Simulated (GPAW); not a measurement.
MgO (honeycomb monolayer), treated twice.

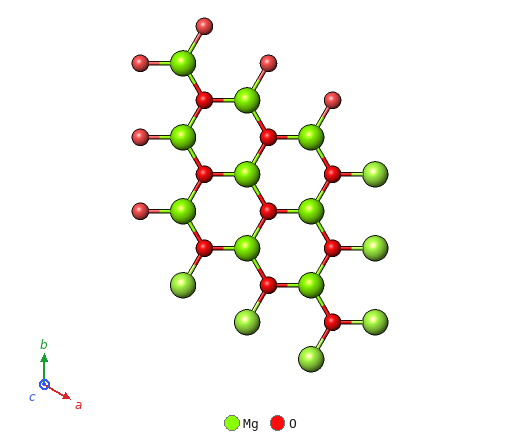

The structure (magnesium green, oxygen red). 3×3×1 cells are drawn. Some periodic images of atoms are drawn too.

The cell holds 2 atoms: 1 Mg and 1 O. Cell: a = 3.299 Å, b = 3.299 Å, c = 11.400 Å, α = 90.0°, β = 90.0°, γ = 120.0°. Vacuum lies along c.

```xyz
2
Lattice="3.2992 0.0000 0.0000 -1.6496 2.8572 0.0000 0.0000 0.0000 11.4000" Properties=species:S:1:pos:R:3
Mg    0.0000    1.9048    5.7003
O     1.6496    0.9524    5.6995
```

The structure was relaxed with PBE. The runs that relaxed it are not among those shown.

The first (GPAW, one-shot HSE06 on PBE, PAW, 12×12×1 mesh, static) moved the gap on the mesh from 3.38 eV to 4.90 eV.

**Question.** What gap does the second give (GPAW, one-shot PBE0 on PBE, PAW, 12×12×1 mesh, static)?

5.65 eV, that is +0.75 eV from the first. A hybrid holds a fixed share of exchange, and no screening is computed.

Measured cost of this study's runs, whether or not they are used above (GPAW, MgO, 2 atoms, k-mesh 12×12×1, cutoff 600 eV), all on 4 MPI ranks of Arm Neoverse V1, shared host:

| run | level | wall time |
| --- | --- | --- |
| SCF | PBE | 6.9 s |
| hybrid levels | HSE06 on PBE | 4.8 s |
| hybrid levels | PBE0 on PBE | 6.5 s |

Each time is that of one step. Some steps read the files of earlier runs, which need not all be listed here.

[Paths, hosts, dates, memory and timing lines, banners, echoed tables and standing remarks are left out of the program output.]

[Logs are printed without paths, hosts, clocks, repeated set-up lines and the standing remarks that a program may print on its own settings, such as how far it seeks lower states.]

[Runs of the session that timed out or met a known fault of the program may be left out.]

[Hosts, paths, dates, database ids (printed as entryN), source tags and the programs' standing remarks are cut or masked in the printed files.]
